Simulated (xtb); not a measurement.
TiF4: geometry relaxation (part 1 of 3)

The run: geometry relaxation of TiF4. Method and program: GFN2-xTB (xtb 6.7.1 later snapshot).

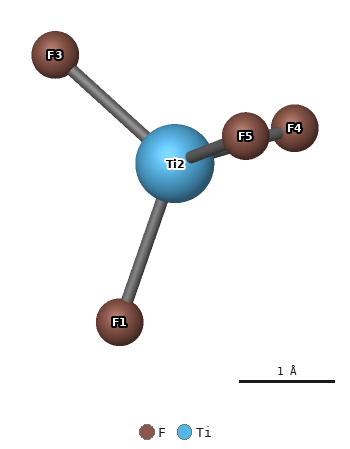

Figure 1. The starting structure (ball-and-stick view, seen at a tilt; atoms are numbered from 1 in the order of the input). Sticks mark near contacts. Bond lengths as drawn: F–Ti 1.73 to 1.81 Å.

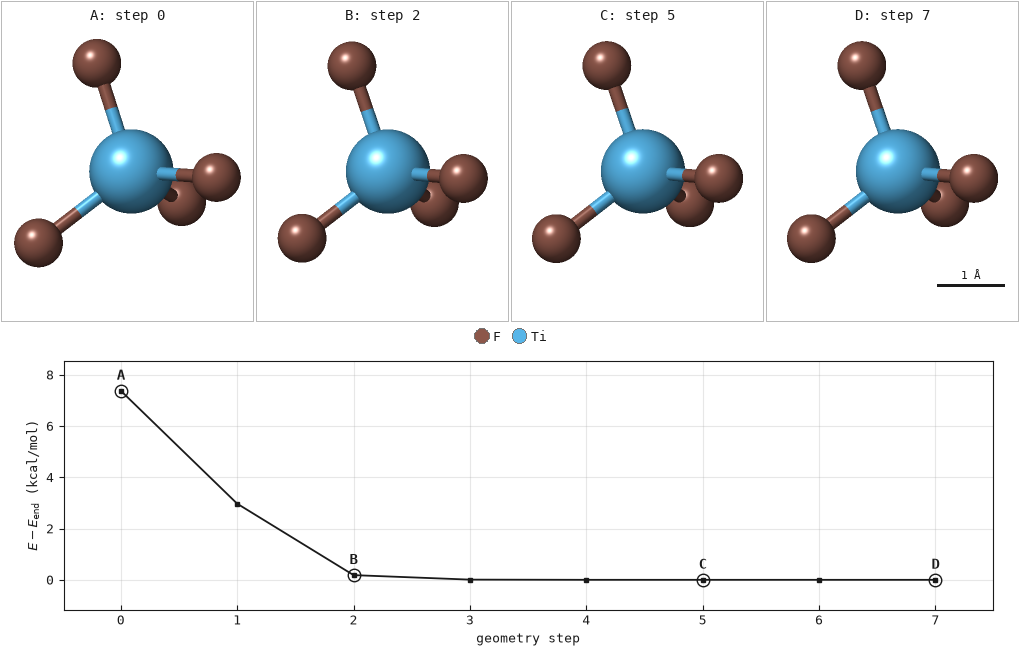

Figure 2. Frames of the relaxation (ball-and-stick view, seen at a tilt) above the curves, on which the letters mark them (steps are counted from 0).

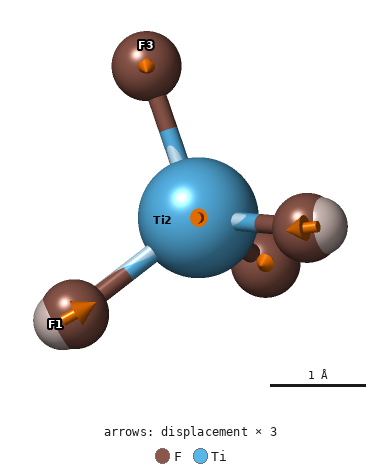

Figure 3. Start (faint) and end (solid) with the displacements as orange arrows, magnified 3 times (ball-and-stick view, seen at a tilt). The two geometries are laid on each other by the best rigid fit. After 7 geometry steps the energy has fallen by 7.38 kcal/mol. The atom that moves furthest after the best rigid fit is F1 (0.14 Å). Largest moves by element: F 0.14 Å, Ti 0.06 Å. Among the contacts that change: Ti2–F4 1.811 → 1.692 Å, F1–Ti2 1.790 → 1.692 Å, Ti2–F5 1.784 → 1.692 Å, Ti2–F3 1.729 → 1.692 Å. Among the angles that change: F1–Ti2–F5 115.2° → 109.5°, F3–Ti2–F4 104.3° → 109.5°, F4–Ti2–F5 106.8° → 109.5°. (Atoms are counted from 1 in the order of the input.)

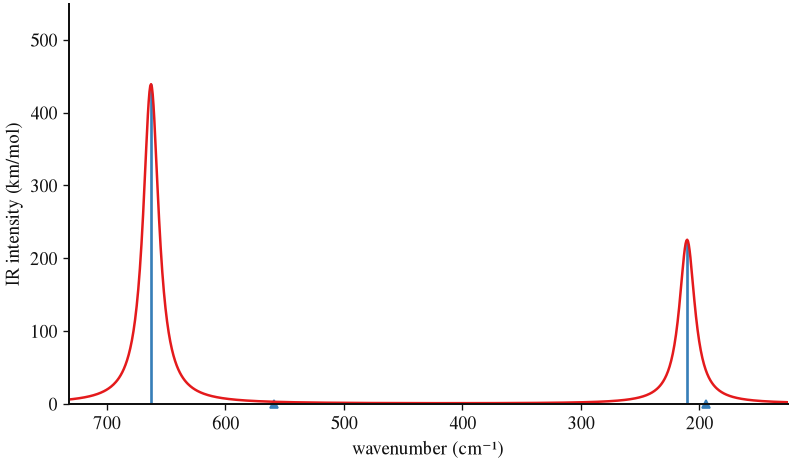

Figure 4. Harmonic infrared spectrum, unscaled: sticks (degenerate modes added up, dark ones marked on the axis) with a Lorentzian envelope of 16 cm⁻¹ full width, scaled to the tallest stick. 9 modes from 195 to 663 cm⁻¹, none imaginary. The strongest line is at 663 cm⁻¹ (439 km/mol). All modes, in cm⁻¹ (km/mol): 195 (0.0), 195 (0.0), 210 (75), 210 (75), 210 (75), 559 (0.0), 663 (146), 663 (146), 663 (146).

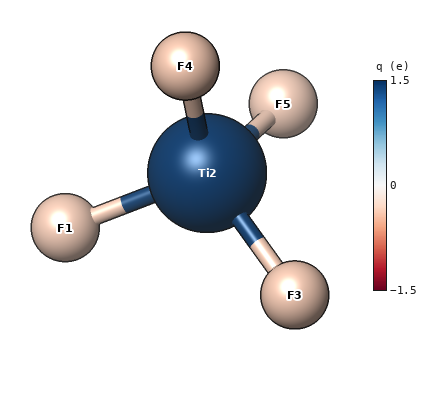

Figure 5. Mulliken charges, as the colour of each atom (ball-and-stick view, seen at a tilt; atoms are numbered from 1 in the order of the input). By element: F −0.36 and Ti +1.45 e.

The input that produced these results follows, with the program's output.

Input (struc.xyz)
```
5

F      0.190790    -0.709550     1.644240
Ti     0.050580     0.060200     0.034220
F     -1.277920     1.166620    -0.001290
F     -0.401070    -1.219950    -1.164590
F      1.540650     0.831230    -0.571960
```

Run as:
```bash
xtb struc.xyz --gfn 2 --ohess vtight > xtb.out 2> xtb.err
```

Output
```
* xtb version 6.7.1
   ID    Z sym.   atoms
    1    9 F      1, 3-5
    2   22 Ti     2

           -------------------------------------------------
          |                Calculation Setup                |
           -------------------------------------------------

          program call               : xtb struc.xyz --gfn 2 --ohess vtight
          coordinate file            : struc.xyz
          omp threads                :                     1

           -------------------------------------------------
          |                 G F N 2 - x T B                 |
           -------------------------------------------------

      * Hamiltonian:
        H0-scaling (s, p, d)           1.850000    2.230000    2.230000
        zeta-weighting                 0.500000
      * Dispersion:
        s8                             2.700000
        a1                             0.520000
        a2                             5.000000
        s9                             5.000000
      * Repulsion:
        kExp                           1.500000    1.000000
        rExp                           1.000000
      * Coulomb:
        alpha                          2.000000
        third order                    shell-resolved
        anisotropic                    true
        a3                             3.000000
        a5                             4.000000
        cn-shift                       1.200000
        cn-exp                         4.000000
        max-rad                        5.000000

          ...................................................
          :                      SETUP                      :
          :.................................................:
          :  # basis functions                  26          :
          :  # atomic orbitals                  25          :
          :  # shells                           11          :
          :  # electrons                        32          :
          :  max. iterations                   250          :
          :  Hamiltonian                  GFN2-xTB          :
          :  restarted?                      false          :
          :  GBSA solvation                  false          :
          :  PC potential                    false          :
          :  electronic temp.          300.0000000     K    :
          :  accuracy                    1.0000000          :
          :  -> integral cutoff          0.2500000E+02      :
          :  -> integral neglect         0.1000000E-07      :
          :  -> SCF convergence          0.1000000E-05 Eh   :
          :  -> wf. convergence          0.1000000E-03 e    :
          :  Broyden damping             0.4000000          :
          :  net charge                          0          :
          :  unpaired electrons                  0          :
          ...................................................

 iter      E             dE          RMSdq      gap      omega  full diag
   1    -20.9285285 -0.209285E+02  0.656E+00    4.91       0.0  T
   2    -20.9356557 -0.712720E-02  0.406E+00    5.07       1.0  T
   3    -20.9365538 -0.898042E-03  0.339E-01    4.83       1.0  T
   4    -20.9365824 -0.286234E-04  0.161E-01    4.87       1.0  T
   5    -20.9365869 -0.445641E-05  0.503E-02    4.88       1.0  T
   6    -20.9365877 -0.850883E-06  0.813E-03    4.88       5.5  T
   7    -20.9365877 -0.217643E-09  0.180E-03    4.88      24.8  T
   8    -20.9365877 -0.920210E-08  0.509E-04    4.88      87.9  T
   9    -20.9365877 -0.913261E-10  0.348E-04    4.88     128.7  T

   *** convergence criteria satisfied after 9 iterations ***

         #    Occupation            Energy/Eh            Energy/eV
      -------------------------------------------------------------
         1        2.0000           -0.9288110             -25.2742
       ...           ...                  ...                  ...
        10        2.0000           -0.5476544             -14.9024
        11        2.0000           -0.5459183             -14.8552
        12        2.0000           -0.5442637             -14.8102
        13        2.0000           -0.5418605             -14.7448
        14        2.0000           -0.5415449             -14.7362
        15        2.0000           -0.5381891             -14.6449
        16        2.0000           -0.5375985             -14.6288 (HOMO)
        17                         -0.3581036              -9.7445 (LUMO)
        18                         -0.3576181              -9.7313
        19                         -0.3142128              -8.5502
        20                         -0.3127206              -8.5096
        21                         -0.3059502              -8.3253
       ...                                ...                  ...
        25                          0.4280123              11.6468
      -------------------------------------------------------------
                  HL-Gap            0.1794949 Eh            4.8843 eV
             Fermi-level           -0.4478510 Eh          -12.1866 eV

 SCC (total)                   0 d,  0 h,  0 min,  0.002 sec
 SCC setup                      ...        0 min,  0.000 sec (  2.257%)
 Dispersion                     ...        0 min,  0.000 sec (  0.750%)
 classical contributions        ...        0 min,  0.000 sec (  0.153%)
 integral evaluation            ...        0 min,  0.000 sec ( 16.013%)
 iterations                     ...        0 min,  0.001 sec ( 54.283%)
 molecular gradient             ...        0 min,  0.001 sec ( 23.398%)
 printout                       ...        0 min,  0.000 sec (  2.808%)

         :::::::::::::::::::::::::::::::::::::::::::::::::::::
         ::                     SUMMARY                     ::
         :::::::::::::::::::::::::::::::::::::::::::::::::::::
         :: total energy             -20.906891118807 Eh    ::
         :: gradient norm              0.059781270875 Eh/a0 ::
         :: HOMO-LUMO gap              4.884304566155 eV    ::
         ::.................................................::
         :: SCC energy               -20.936587304670 Eh    ::
         :: -> isotropic ES            0.098830201889 Eh    ::
         :: -> anisotropic ES         -0.000582801582 Eh    ::
         :: -> anisotropic XC         -0.000397418147 Eh    ::
         :: -> dispersion             -0.001782350738 Eh    ::
         :: repulsion energy           0.029696185863 Eh    ::
         :: add. restraining           0.000000000000 Eh    ::
         :: total charge              -0.000000000000 e     ::
         :::::::::::::::::::::::::::::::::::::::::::::::::::::

      -----------------------------------------------------------
     |                   =====================                   |
     |                        A N C O P T                        |
     |                   =====================                   |
     |               Approximate Normal Coordinate               |
     |                Rational Function Optimizer                |
      -----------------------------------------------------------

          ...................................................
          :                      SETUP                      :
          :.................................................:
          :   optimization level         verytight          :
          :   max. optcycles                   200          :
          :   ANC micro-cycles                  20          :
          :   degrees of freedom                 9          :
          :.................................................:
          :   RF solver                   davidson          :
          :   write xtbopt.log                true          :
          :   linear?                        false          :
          :   energy convergence         0.1000000E-06 Eh   :
          :   grad. convergence          0.2000000E-03 Eh/α :
          :   maximum RF displ.          1.0000000          :
          :   Hlow (freq-cutoff)         0.1000000E-01      :
          :   Hmax (freq-cutoff)         5.0000000          :
          :   S6 in model hess.         20.0000000          :
          ...................................................

generating ANC from exact Hessian ...
Using Lindh-Hessian (1995)
 Shifting diagonal of input Hessian by    0.0000000000000000
 Lowest  eigenvalues of input Hessian
    0.000000    0.000000    0.000000    0.000000    0.000000    0.000000
    0.038048    0.039650    0.054642    0.058431    0.065577    0.433046
    0.924135    1.064313    1.183487
 Highest eigenvalues
    0.058431    0.065577    0.433046    0.924135    1.064313    1.183487

........................................................................
.............................. CYCLE    1 ..............................
........................................................................

 iter      E             dE          RMSdq      gap      omega  full diag
   1    -20.9365877 -0.209366E+02  0.209E-05    4.88       0.0  T
   2    -20.9365877 -0.319744E-13  0.136E-05    4.88    3281.0  T
   3    -20.9365877 -0.213163E-13  0.174E-06    4.88   25629.1  T
     SCC iter.                  ...        0 min,  0.000 sec
     gradient                   ...        0 min,  0.001 sec
 * total energy  :   -20.9068911 Eh     change       -0.3710099E-10 Eh
   gradient norm :     0.0597806 Eh/α   predicted     0.0000000E+00 (-100.00%)
   displ. norm   :     0.1735671 α      lambda       -0.8404653E-02
   maximum displ.:     0.1275545 α      in ANC's #6, #4, #3, ...
```

The xtb run behind this (5 atoms in its input) took 0.08 s of wall time on one thread of Arm Neoverse V2. The host was shared, so the time is rough.
